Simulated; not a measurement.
**Run report: CH₃, single-point calculation**

System: CH₃, multiplicity 2.
Method: PBE/def2-SVP, UKS.

The geometry was optimised with PBE0/def2-SVP.

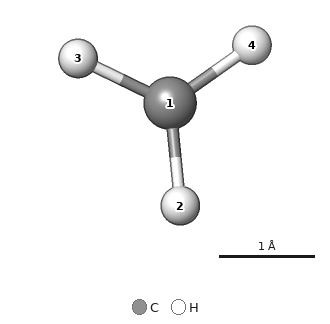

*The structure as given in the input (ball-and-stick view, seen at a tilt; atoms are numbered from 1 in the order of the input).*

Input file:
```yaml
basis:
  gaussian: {orbitals: def2-SVP}
crystal:
  periodic: [false, false, false]
  atoms:
    - {symbol: C, position_ang: [-0.499899, 1.141291, -0.229500]}
    - {symbol: H, position_ang: [0.058644, 1.185199, -1.164778]}
    - {symbol: H, position_ang: [-0.057250, 1.528618, 0.688479]}
    - {symbol: H, position_ang: [-1.501495, 0.710993, -0.212401]}
magnetization: {spin_polarized: true, initial_magnetization: 1}
hamiltonian: {xc: {name: PBE}}
```

Hardware: 1 thread of Arm Neoverse V1, 24 GiB of memory available, shared host.

Command:
```bash
dft run job.yaml --threads 1 --pin off --max-ram 3480MiB --events-out events.jsonl --progress --plain --runs-dir runs
```

The program's output:
```
Functional definition: PBE
  name "PBE"
  parameter kappa = 0.804
  parameter beta = 0.06672455060314922
  exchange = pbe_x(kappa = kappa, mu = beta*pi^2/3)
  correlation = pbe_c(beta = beta)
332 factors; their error is unknown
mean field evaluation 1: about -1078.2229 eV, gradient 2.4e1 eV
mean field evaluation 2: about -1076.4821 eV, gradient 2.9e1 eV
mean field evaluation 4: about -1081.3966 eV, gradient 6.8e-2 eV
mean field evaluation 8: about -1081.3859 eV, gradient 6.4e-4 eV
mean field -1081.38587838 eV, -39.7401980408 hartree, gradient 1.5e-5 eV, S^2 0.753569; 0 other end points of the search recorded, 0 dependent functions left out
reference -1081.38589984 eV, -39.7401988295 hartree; 5, 4 occupied and 24, 25 virtual orbitals, 332 factors
Total energy: -1081.38589984 eV, -39.7401988295 hartree
```

Key numbers:

| quantity | value |
| --- | --- |
| outcome | converged |
| total energy | −39.740199 hartree |
| basis functions | 29 |
| ⟨S²⟩ | 0.754 |
| SCF solution under orbital rotations | stable |
| peak memory | 0.083 GiB |

The run behind this (4 atoms in its input) took 0.38 s on one thread of Arm Neoverse V1. The machine was shared, so the time is rough. The program was a development build.
